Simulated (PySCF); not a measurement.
**Run report: C5H9BO2, NMR shielding calculation**

System: C5H9BO2.
Method: GIAO HCTH407/6-31G NMR shielding, non-relativistic, gas phase (PySCF 2.14.0).

The geometry comes from this level: GFN2-xTB. It belongs to a series of runs on one base structure; here: HCTH407/6-31G; grid level 1; level_shift 0.2. Figures and captions count atoms from 1; the log counts them from 0 in places.

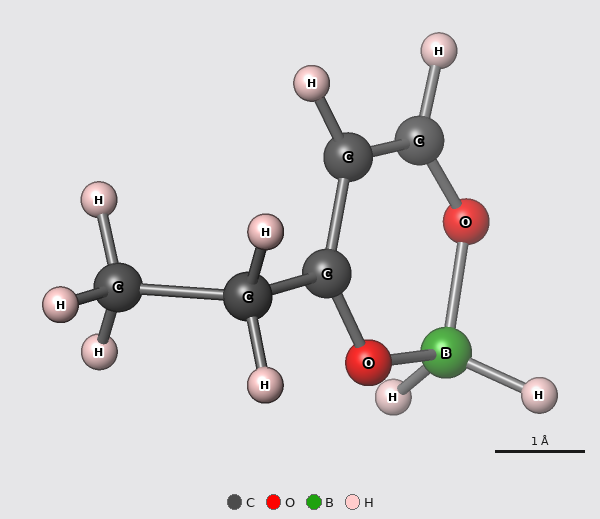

*The input geometry (ball-and-stick view, seen at a tilt).*

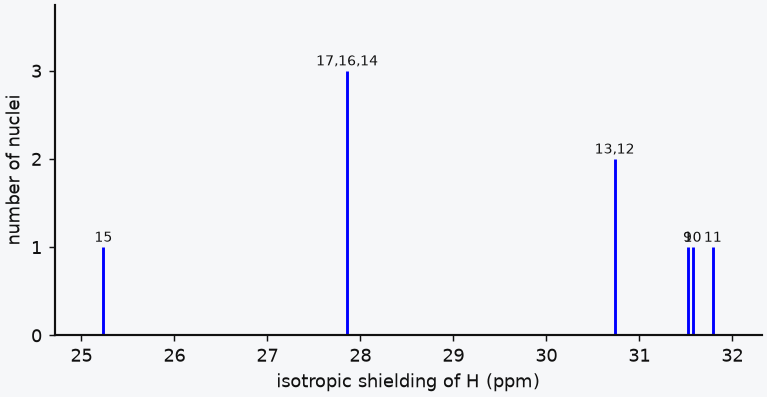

*Isotropic shieldings of the hydrogen nuclei in this fixed geometry, labelled by atom number; shielding grows to the right, so chemical shift grows to the left.*

The least shielded is H15 (25.2 ppm), the most shielded H11 (31.8 ppm).

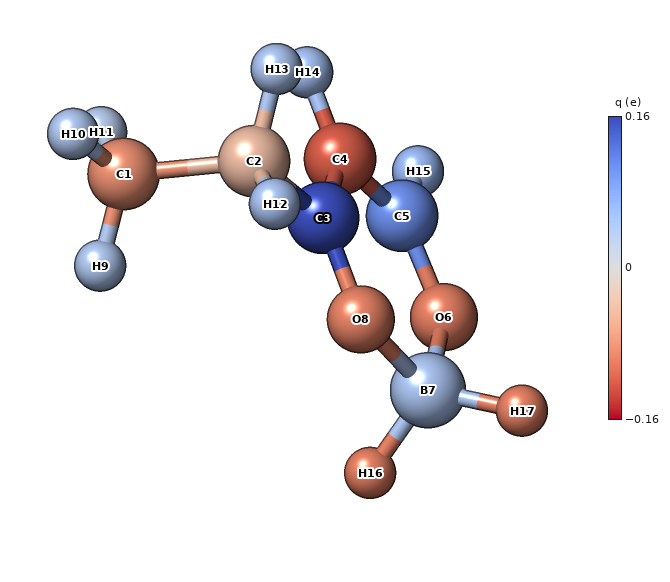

*Hirshfeld charges, as the colour of each atom (ball-and-stick view, seen at a tilt; atoms are numbered from 1 in the order of the input).*

By element: C −0.12 to +0.15, O −0.09, B +0.04 and H −0.09 to +0.06 e.

The input that produced these results follows, with the program's output.

**Input**
```
{"job": {"kind": "nmr", "xc": "HCTH407", "basis": "6-31G", "pop": true, "scf": {"level_shift": 0.2}, "grid": 1}, "charge": 0, "multiplicity": 1}
C     -2.267508    -0.091637    -0.770675
C     -1.415292    -0.866736     0.238558
C     -0.013902    -0.318945     0.238813
C      0.274269     0.859898     0.940572
C      1.571198     1.339425     0.888152
O      2.522341     0.812540     0.246898
B      2.304977    -0.468813    -0.580595
O      0.846203    -0.949750    -0.436827
H     -1.846021    -0.184283    -1.768630
H     -3.279874    -0.486933    -0.783040
H     -2.309532     0.962738    -0.507969
H     -1.382934    -1.919919    -0.042776
H     -1.847387    -0.770261     1.235574
H     -0.482555     1.364503     1.511790
H      1.829229     2.246710     1.439847
H      2.482155    -0.199741    -1.725927
H      3.007633    -1.316764    -0.133675
```

The first line tells a small driver script what to run in PySCF; the rest is the geometry in Å.

Launch command:
```bash
OMP_NUM_THREADS=1 python <driver script> task.json out
```

**Log**
```
final grid: 63688 points
cycle   1  E = -370.9276783277  dE =  1.137e+00  |g| = 9.115e-01  |ddm| = 3.870e+00
cycle   2  E = -370.6755925058  dE =  2.521e-01  |g| = 1.537e+00  |ddm| = 2.282e+00
cycle   3  E = -371.0865185675  dE = -4.109e-01  |g| = 3.874e-01  |ddm| = 1.021e+00
cycle   4  E = -371.1187811040  dE = -3.226e-02  |g| = 9.835e-02  |ddm| = 3.022e-01
cycle   5  E = -371.1214063144  dE = -2.625e-03  |g| = 1.028e-02  |ddm| = 1.101e-01
cycle   6  E = -371.1214660723  dE = -5.976e-05  |g| = 7.191e-03  |ddm| = 2.607e-02
cycle   7  E = -371.1214792327  dE = -1.316e-05  |g| = 2.750e-03  |ddm| = 1.264e-02
cycle   8  E = -371.1214808356  dE = -1.603e-06  |g| = 9.300e-04  |ddm| = 4.161e-03
cycle   9  E = -371.1214810574  dE = -2.218e-07  |g| = 2.048e-04  |ddm| = 1.063e-03
cycle  10  E = -371.1214810761  dE = -1.872e-08  |g| = 8.650e-05  |ddm| = 4.331e-04
cycle  11  E = -371.1214810791  dE = -2.983e-09  |g| = 3.774e-05  |ddm| = 1.449e-04
cycle  12  E = -371.1214810798  dE = -6.329e-10  |g| = 1.473e-05  |ddm| = 5.599e-05
level shift removed, Fock matrix diagonalised once more
converged SCF energy = -371.1214810798

GIAO shielding tensors (ppm)
atom      isotropic    diamagn.    paramagn.     s11        s22        s33       span
  0 C      179.795     246.104     -66.309    168.434    175.407    195.543     27.109
  1 C      159.900     247.760     -87.860    147.283    149.414    183.003     35.720
  2 C       17.842     251.401    -233.559    -67.349    -11.047    131.923    199.272
  3 C      102.099     260.558    -158.459     12.741    129.542    164.013    151.272
  4 C       36.843     252.716    -215.873    -49.743     29.052    131.221    180.964
  5 O       82.784     402.907    -320.123   -141.475     33.312    356.515    497.991
  6 B      106.337     188.035     -81.698     97.833    109.605    111.574     13.741
  7 O       69.085     402.030    -332.945   -143.692     27.095    323.850    467.542
  8 H       31.518      29.750       1.769     27.488     30.025     37.043      9.555
  9 H       31.572      29.411       2.161     27.575     28.939     38.203     10.629
 10 H       31.790      29.993       1.797     27.920     30.868     36.583      8.664
 11 H       30.751      31.008      -0.257     27.310     29.673     35.270      7.960
 12 H       30.717      31.141      -0.424     27.548     29.636     34.967      7.419
 13 H       27.885      32.384      -4.499     25.069     27.826     30.759      5.690
 14 H       25.236      27.369      -2.134     23.480     24.951     27.276      3.797
 15 H       27.853      30.723      -2.870     25.107     28.672     29.779      4.672
 16 H       27.833      30.377      -2.544     25.062     28.701     29.737      4.676
```

**Summary**

- outcome: converged
- total energy: −371.121481 hartree
- HOMO: −5.56 eV
- LUMO: −2.92 eV
- dipole moment: 4.97 D
- isotropic shielding, C: 17.8 to 179.8 ppm
- isotropic shielding, O: 69.1 to 82.8 ppm
- isotropic shielding, B: 106.3 ppm
- isotropic shielding, H: 25.2 to 31.8 ppm
- hardware: 1 CPU thread, shared host
- wall time: 34 s
- peak memory: 0.43 GiB

**Notes**

Settings noted for this run: HCTH407/6-31G; grid level 1; level_shift 0.2.

Hardware used: one thread of Intel Xeon Platinum 8259CL. The machine was shared with other jobs.
